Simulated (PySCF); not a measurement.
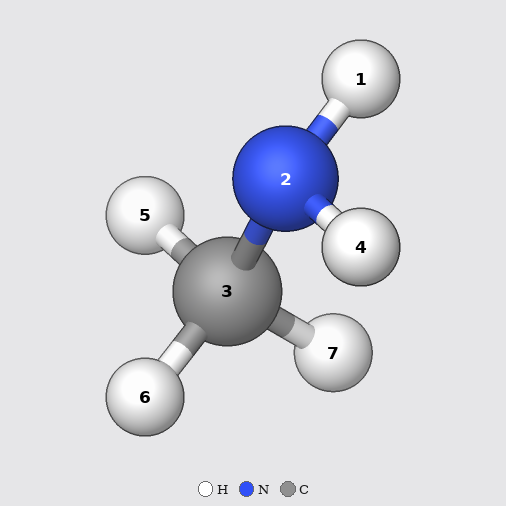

The atoms are numbered. The geometry was computed by an optimisation with PBE0-D4/def2-TZVP. No frequency run is at hand to confirm it as a minimum.

What is the geometry at C3?

Answer. C3 has 4 neighbours (N2 at 1.45, H5 at 1.09, H6 at 1.09, H7 at 1.10 Å); the arrangement is tetrahedral.

How are the neighbours of atom 2 arranged?

Answer. N2 has 3 neighbours (H1 at 1.01, C3 at 1.45, H4 at 1.01 Å); the arrangement is trigonal pyramidal.

A run of the PBE0-D4/def2-TZVP relaxation behind this (7 atoms in its input) took 7.7 s of wall time on 4 threads of Arm Neoverse V1. The host was shared with other jobs.
